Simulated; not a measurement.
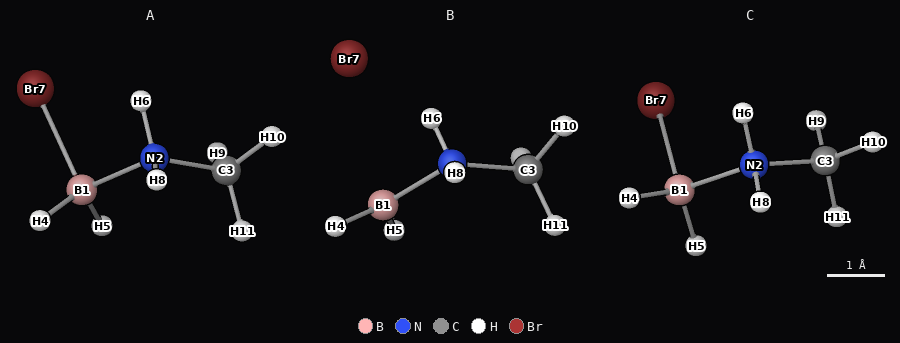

3 geometries from one relaxation of CH$_{7}$BBrN (started from a transition state, displaced along its imaginary mode), in shuffled order. A ball-and-stick model, seen face on.

Level of theory: RKS PBE0-D4/def2-TZVP. Set-up: force threshold 0.005 eV/Å; at most 200 steps.

Q: Order the frames from highest to lowest energy.

A: B, A, C. They are steps 0, 4, 15, at +172.6 kJ/mol, +15.3 kJ/mol relative to the last. Br7 moves most after the best rigid fit: 1.10 Å. Largest moves by element: Br 1.10 Å, H 0.75 Å, B 0.27 Å, C 0.17 Å, N 0.12 Å. Near-neighbour distances that change, for instance: H6–Br7 2.015 → 2.903 Å, B1–Br7 2.677 → 2.030 Å, N2–H6 0.893 → 1.018 Å, N2–Br7 2.814 → 2.902 Å. New bonds form, among them: B1–Br7 (2.68 → 2.03 Å). Bond angles that change, for instance: B1–N2–H6 90.4° → 107.2°, H4–B1–H5 125.2° → 115.9°, N2–B1–H5 115.8° → 107.3°. The energy falls by 172.6 kJ/mol in 13 accepted moves (15 points after the start). Largest force component: 7.6 eV/Å at the start, 0.0018 eV/Å at the end. The line search rejected the trial steps at points 11, 14 of the run, counted from 0. The forces were under the threshold at step 13 (counted from 0), but the run went on from there. The run took 29 s on 8 threads of Arm Neoverse V1 (shared host).
